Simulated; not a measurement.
# Geometry relaxation of CuB (part 1 of 2)

System: CuB (2 atoms in the cell).
Method: DFT r2SCAN, scalar-relativistic, plane waves, PAW, no spin polarisation.

The structure was made by swapping elements on the sites of another compound; it need not be a known phase. It belongs to a series of runs on one base structure; here: caesium chloride type (Pm-3m, No. 221). Figures and captions count atoms from 1; the log counts them from 0 in places.

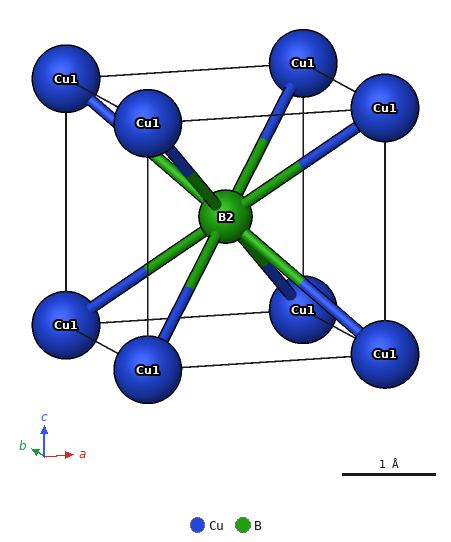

The starting structure (ball-and-stick view of the cell of the calculation, seen slightly off an axis; atoms are numbered from 1 in the order of the input). Near neighbours in the crystal (not all of them lie inside the picture): Cu has 8 B at 2.34 Å; B has 8 Cu at 2.34 Å.

### Summary

| quantity | value |
| --- | --- |
| outcome | converged |
| space group (tolerance 0.01 Å) | Pm-3m (221) |
| electrons treated | 22 |
| free energy | −6786.0311 eV |
| Fermi energy | 17.654 eV |
| gap on the k-point mesh | none (metallic) |
| pressure | −0.40 GPa |
| final volume | 17.36 Å³ |
| largest force (length of the vector) at the end | under 0.001 eV/Å |
| final cell | a = 2.589 Å, b = 2.589 Å, c = 2.589 Å, α = 90.00°, β = 90.00°, γ = 90.00° |
| hardware | 1 thread of Intel Xeon (Granite Rapids), 192 GiB of memory available, shared host |
| wall time | 3.8 s |
| peak memory | 0.38 GiB |

### Input file
```yaml
crystal:
  lattice:
    - [2.7039777501, 0.0, 0.0]
    - [0.0, 2.7039777501, 0.0]
    - [0.0, 0.0, 2.7039777501]
  atoms:
    - { symbol: Cu, position: [0.0, 0.0, 0.0] }
    - { symbol: B, position: [0.5, 0.5, 0.5] }
basis:
  ecutwfc: 500
kpoints:
  mp_grid: { grid: [6, 6, 6] }
hamiltonian:
  xc: r2scan
scf:
  occupations: { method: gaussian, width: 0.1 }
  lower_state_search: "off"
output:
  forces: true
  stress: true
  eigenvalues: true
relax:
  adjacent_minimum: "off"
  f_tol: 0.04
  max_steps: 70
  cell: { stress_tol: 0.4 }
```

Run as:
```bash
dft run input.yaml --threads 1 --pin off --max-ram 2560MiB --backend cpu --events-out ev --progress --plain --runs-dir out
```

### Output
```
Engine: dft, x86_64-unknown-linux-gnu
Pseudopotentials: kind: paw
Pseudopotential: Cu, paw, valence charge 19, recommended cutoff 500 eV (meta_gga), Cu.paw
Pseudopotential: B, paw, valence charge 3, recommended cutoff 500 eV (meta_gga), B.paw
Functional definition: r2SCAN
  parameter k0 = 0.174
  parameter k1 = 0.065
  parameter a1 = 4.9479
  exchange = r2scan_x(k0 = k0, k1 = k1, a1 = a1)
  correlation = r2scan_c
Crystal: 2 atoms, lattice volume = 19.770 Å³
Basis set: ecut = 500 eV, 485 PW (Γ), exchange–correlation on 80×80×80 points (64 copies of the dense FFT grid, shifted against one another)
Bands: 15, of which v1, the nominal top of the filled ones, is band 11 counted from 1 (10 counted from 0)
Symmetry: 48 space group operations
Space group: Pm-3m (ITA 221), of the structure as read, at distance tolerance 2.7e-5 Å
k-points: 20 of 216
Non-local potential: Cu, projectors of the file, l = 0: 3, l = 1: 2, l = 2: 3, l = 3: 1
Non-local potential: B, projectors of the file, l = 0: 2, l = 1: 2, l = 2: 1
PAW form: soft (Blöchl's): semilocal exchange-correlation on the pseudo side does not see the compensation charge
PAW frozen core: Cu, regenerated for the run's functional (the file was generated under x = pbe(κ = 0.804, μ = 0.2195149727645171), c = pbe(β = 0.06672455060314922))
PAW frozen core: B, regenerated for the run's functional (the file was generated under x = pbe(κ = 0.804, μ = 0.2195149727645171), c = pbe(β = 0.06672455060314922))
PAW one-centre angular grid: Cu, 590 points (default); XC on 160 Gauss nodes
PAW one-centre angular grid: B, 302 points (default); XC on 160 Gauss nodes
Initial density: superposition of atomic densities (neutral atoms: chi_scale 0, normalization atom), corrected by the library's trained network
Initial wavefunctions: pseudopotential atomic-orbital guess
Functional: x = r2scan, c = r2scan; τ floored in thin density (d = 2e-4 eV/Å³)
SCF iter   1: F=-6785.695255 eV  HF=-6785.905140 eV  |F-HF|=2.10e-1  |Δ(HF+E_count)|=         —  Δρ=4.31e-2  dr2=2.41e-1  dr2_τ=2.24e-2  ethr=1.77e-3  ⟨swp⟩=4.0  Hψ=1388  notcnv=0
preconditioner: auto → none  [metal: Δε(μ)=0.082 eV  Ē_g=11.428 eV  σ=0.100 eV  W_gap=0.42  n_scr=6 (ndim 8)  ℏωp=31.2 eV  f_vac=0.000  D(μ)=1.88/eV (n_scr^D=26)  sad-step TF]
SCF iter   2: F=-6785.780504 eV  HF=-6785.903535 eV  |F-HF|=1.23e-1  |Δ(HF+E_count)|=   1.61e-3  Δρ=2.45e-2  dr2=5.79e-2  dr2_τ=2.16e-3  ethr=1.10e-3  ⟨swp⟩=2.0  Hψ=730  notcnv=0  defer=3
SCF iter   3: F=-6785.874962 eV  HF=-6785.877500 eV  |F-HF|=2.54e-3  |Δ(HF+E_count)|=   2.60e-2  Δρ=5.18e-3  dr2=4.07e-3  dr2_τ=2.78e-5  ethr=2.63e-4  ⟨swp⟩=2.1  Hψ=586  notcnv=0  defer=3
SCF iter   4: F=-6785.876657 eV  HF=-6785.876636 eV  |F-HF|=2.03e-5  |Δ(HF+E_count)|=   8.63e-4  Δρ=1.01e-3  dr2=1.44e-4  dr2_τ=2.65e-6  ethr=1.85e-5  ⟨swp⟩=2.1  Hψ=598  notcnv=0  defer=3
SCF iter   5: F=-6785.876739 eV  HF=-6785.876733 eV  |F-HF|=5.98e-6  |Δ(HF+E_count)|=   9.65e-5  Δρ=2.33e-4  dr2=5.03e-6  dr2_τ=3.09e-7  ethr=6.55e-7  ⟨swp⟩=2.0  Hψ=507  notcnv=0  defer=3
SCF iter   6: F=-6785.876740 eV  HF=-6785.876741 eV  |F-HF|=6.00e-7  |Δ(HF+E_count)|=   7.95e-6  Δρ=5.02e-5  dr2=5.68e-7  dr2_τ=1.53e-8  ethr=2.29e-8  ⟨swp⟩=2.0  Hψ=445  notcnv=0  defer=3
SCF iter   7: F=-6785.876740 eV  HF=-6785.876741 eV  |F-HF|=1.97e-7  |Δ(HF+E_count)|=   8.53e-8  Δρ=4.62e-5  dr2=3.14e-7  dr2_τ=3.23e-9  ethr=4.55e-10  ⟨swp⟩=5.4  Hψ=1348  notcnv=0
SCF iter   8: F=-6785.876740 eV  HF=-6785.876741 eV  |F-HF|=4.17e-9  |Δ(HF+E_count)|=   1.94e-8  Δρ=8.86e-6  dr2=1.11e-8  dr2_τ=2.11e-10  ethr=4.55e-10  ⟨swp⟩=3.0  Hψ=965  notcnv=0
SCF 1 converged in 8 iterations: F = -6785.876740 eV  dr2 = 1.11e-8
  greatest PAW one-centre occupation: 1.000 electrons in one spin orbital (limit 2), on the Cu atom at site 0 (counted from 0), in its partial waves of l = 0
relax step   1: F+E_penalty+E_count = -6785.87674050 eV  Δ(F+E_penalty+E_count) = +0.000e0 eV  max|allowed force component| = 1.003e-30 eV/Å  Δτ_max = 0.0000 Å  P = -17.513 GPa  Ω = 19.770 Å³  (8 SCF iters, dr2 threshold 1.00e-7 eV, accepted)
Crystal: 2 atoms, lattice volume = 18.418 Å³
Basis set: ecut = 500 eV, 461 PW (Γ), exchange–correlation on 80×80×80 points (64 copies of the dense FFT grid, shifted against one another)
Initial density: handed on by an earlier stage of this run
Initial wavefunctions: those handed on with the density
iter 1 solved again at ethr=1.00e-3 eV; its pass at ethr=3.10e-3 eV (dr2=2.20e-1 eV) is discarded
SCF iter   1: F=-6785.819237 eV  HF=-6785.949557 eV  |F-HF|=1.30e-1  |Δ(HF+E_count)|=         —  Δρ=4.11e-2  dr2=2.20e-1  dr2_τ=5.70e-2  ethr=1.00e-3  ⟨swp⟩=1.0  Hψ=1903  notcnv=0
preconditioner: auto → none  [insulator: Δε(μ)=0.180 eV  Ē_g=11.686 eV  σ=0.100 eV  W_gap=0.79  n_scr=6 (ndim 8)  ℏωp=32.4 eV  f_vac=0.000  D(μ)=1.10/eV (n_scr^D=6)  ε∞_Penn≈8.7]
SCF iter   2: F=-6785.423129 eV  HF=-6786.122715 eV  |F-HF|=7.00e-1  |Δ(HF+E_count)|=   1.73e-1  Δρ=7.16e-2  dr2=5.84e-1  dr2_τ=4.92e-3  ethr=1.00e-3  ⟨swp⟩=2.4  Hψ=666  notcnv=0  recentre
SCF iter   3: F=-6785.993382 eV  HF=-6785.994661 eV  |F-HF|=1.28e-3  |Δ(HF+E_count)|=   1.28e-1  Δρ=2.65e-3  dr2=1.72e-3  dr2_τ=2.52e-5  ethr=1.00e-3  ⟨swp⟩=2.1  Hψ=718  notcnv=0  defer=3
SCF iter   4: F=-6785.994234 eV  HF=-6785.994162 eV  |F-HF|=7.22e-5  |Δ(HF+E_count)|=   4.99e-4  Δρ=5.95e-4  dr2=3.87e-5  dr2_τ=1.23e-5  ethr=7.80e-6  ⟨swp⟩=2.0  Hψ=565  notcnv=0  defer=3
SCF iter   5: F=-6785.994248 eV  HF=-6785.994237 eV  |F-HF|=1.06e-5  |Δ(HF+E_count)|=   7.51e-5  Δρ=8.69e-4  dr2=5.72e-5  dr2_τ=5.10e-7  ethr=1.76e-7  ⟨swp⟩=2.0  Hψ=516  notcnv=0  defer=3
SCF iter   6: F=-6785.994272 eV  HF=-6785.994278 eV  |F-HF|=6.50e-6  |Δ(HF+E_count)|=   4.12e-5  Δρ=4.13e-4  dr2=1.45e-5  dr2_τ=9.45e-8  ethr=1.76e-7  ⟨swp⟩=2.0  Hψ=430  notcnv=0  defer=3
SCF iter   7: F=-6785.994277 eV  HF=-6785.994278 eV  |F-HF|=1.73e-6  |Δ(HF+E_count)|=   1.40e-7  Δρ=2.00e-4  dr2=3.54e-6  dr2_τ=1.63e-8  ethr=6.59e-8  ⟨swp⟩=1.0  Hψ=297  notcnv=0  defer=3
SCF iter   8: F=-6785.994278 eV  HF=-6785.994278 eV  |F-HF|=2.84e-8  |Δ(HF+E_count)|=   1.43e-7  Δρ=3.03e-5  dr2=8.54e-8  dr2_τ=6.53e-10  ethr=9.09e-10  ⟨swp⟩=3.0  Hψ=1142  notcnv=0
SCF 2 converged in 8 iterations: F = -6785.994278 eV  dr2 = 8.54e-8
relax step   2: F+E_penalty+E_count = -6785.99427814 eV  Δ(F+E_penalty+E_count) = -1.175e-1 eV  max|allowed force component| = 4.930e-31 eV/Å  Δτ_max = 0.0000 Å  P = -9.940 GPa  Ω = 18.418 Å³  energy of the carried Pulay correction = +6.123e-4 eV  (8 SCF iters, dr2 threshold 2.00e-7 eV, accepted)
Crystal: 2 atoms, lattice volume = 16.903 Å³
Basis set: ecut = 500 eV, 437 PW (Γ), exchange–correlation on 80×80×80 points (64 copies of the dense FFT grid, shifted against one another)
iter 1 solved again at ethr=1.13e-3 eV; its pass at ethr=3.10e-3 eV (dr2=2.49e-1 eV) is discarded
SCF iter   1: F=-6785.831584 eV  HF=-6785.956243 eV  |F-HF|=1.25e-1  |Δ(HF+E_count)|=         —  Δρ=4.53e-2  dr2=2.49e-1  dr2_τ=8.67e-2  ethr=1.13e-3  ⟨swp⟩=1.0  Hψ=1910  notcnv=0
preconditioner: auto → none  [insulator: Δε(μ)=0.350 eV  Ē_g=12.528 eV  σ=0.100 eV  W_gap=0.81  n_scr=6 (ndim 8)  ℏωp=33.8 eV  f_vac=0.000  D(μ)=0.57/eV (n_scr^D=6)  ε∞_Penn≈8.3]
SCF iter   2: F=-6785.522851 eV  HF=-6786.144752 eV  |F-HF|=6.22e-1  |Δ(HF+E_count)|=   1.89e-1  Δρ=7.09e-2  dr2=5.06e-1  dr2_τ=4.15e-3  ethr=1.13e-3  ⟨swp⟩=2.3  Hψ=666  notcnv=0  recentre
SCF iter   3: F=-6786.022947 eV  HF=-6786.025014 eV  |F-HF|=2.07e-3  |Δ(HF+E_count)|=   1.20e-1  Δρ=3.59e-3  dr2=2.91e-3  dr2_τ=3.00e-5  ethr=1.13e-3  ⟨swp⟩=2.4  Hψ=724  notcnv=0  defer=3
SCF iter   4: F=-6786.024500 eV  HF=-6786.024332 eV  |F-HF|=1.68e-4  |Δ(HF+E_count)|=   6.82e-4  Δρ=9.14e-4  dr2=5.95e-5  dr2_τ=1.55e-5  ethr=1.32e-5  ⟨swp⟩=2.0  Hψ=562  notcnv=0  defer=3
SCF iter   5: F=-6786.024500 eV  HF=-6786.024478 eV  |F-HF|=2.26e-5  |Δ(HF+E_count)|=   1.46e-4  Δρ=1.20e-3  dr2=9.57e-5  dr2_τ=6.57e-7  ethr=2.70e-7  ⟨swp⟩=2.0  Hψ=514  notcnv=0  defer=3
SCF iter   6: F=-6786.024537 eV  HF=-6786.024547 eV  |F-HF|=1.00e-5  |Δ(HF+E_count)|=   6.93e-5  Δρ=5.89e-4  dr2=2.61e-5  dr2_τ=1.49e-7  ethr=2.70e-7  ⟨swp⟩=2.0  Hψ=423  notcnv=0  defer=3
SCF iter   7: F=-6786.024546 eV  HF=-6786.024548 eV  |F-HF|=1.52e-6  |Δ(HF+E_count)|=   5.95e-7  Δρ=2.32e-4  dr2=4.29e-6  dr2_τ=2.37e-8  ethr=1.18e-7  ⟨swp⟩=1.9  Hψ=411  notcnv=0  defer=3
SCF iter   8: F=-6786.024548 eV  HF=-6786.024548 eV  |F-HF|=2.01e-8  |Δ(HF+E_count)|=   9.42e-9  Δρ=2.95e-5  dr2=7.02e-8  dr2_τ=3.94e-10  ethr=9.09e-10  ⟨swp⟩=2.9  Hψ=1184  notcnv=0
SCF 3 converged in 8 iterations: F = -6786.024548 eV  dr2 = 7.02e-8
relax step   3: F+E_penalty+E_count = -6786.02454752 eV  Δ(F+E_penalty+E_count) = -3.027e-2 eV  max|allowed force component| = 8.217e-32 eV/Å  Δτ_max = 0.0000 Å  P = +5.727 GPa  Ω = 16.903 Å³  energy of the carried Pulay correction = +1.352e-3 eV  (8 SCF iters, dr2 threshold 2.00e-7 eV, accepted)
Crystal: 2 atoms, lattice volume = 17.363 Å³
iter 1 solved again at ethr=1.21e-4 eV; its pass at ethr=3.10e-3 eV (dr2=2.65e-2 eV) is discarded
```
